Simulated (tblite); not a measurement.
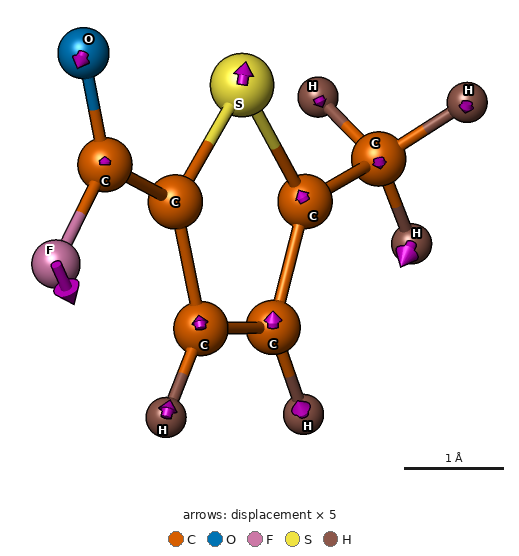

This is a relaxation of C$_{6}$H$_{5}$FOS. The starting structure is drawn; purple arrows show the displacements, 5 times their true length. The two geometries are superimposed by the best rigid fit.

The picture is a ball-and-stick view, seen from a free direction.

All numbers below come from tblite, GFN2-xTB geometry optimisation, gas phase. 

Question: Atoms of which element are displaced furthest, and by how much?

Answer: Fluorine: up to 0.11 Å, against 0.07 Å for hydrogen.

Question: Describe the change and its energy.

Answer: The largest move after the best rigid fit is that of the F atom, 0.11 Å. By element the largest moves are F 0.11 Å, H 0.07 Å, S 0.05 Å, O 0.04 Å, C 0.04 Å. Near-neighbour distances that change, for instance: C–O 1.226 → 1.186 Å, C–S 1.700 → 1.736 Å, C–F 1.346 → 1.377 Å, C–C 1.416 → 1.399 Å. Bond angles that change, for instance: C–C–F 116.3° → 110.7°, O–C–F 115.5° → 119.1°, C–C–O 128.2° → 130.2°. After 26 geometry steps the energy has fallen by 0.137 eV.

Timing: the GFN2-xTB geometry optimisation behind this (14 atoms in its input) took 0.17 s of wall time on one thread of Arm Neoverse V1, with a peak memory of 0.18 GiB. The host was shared, so the time is rough.
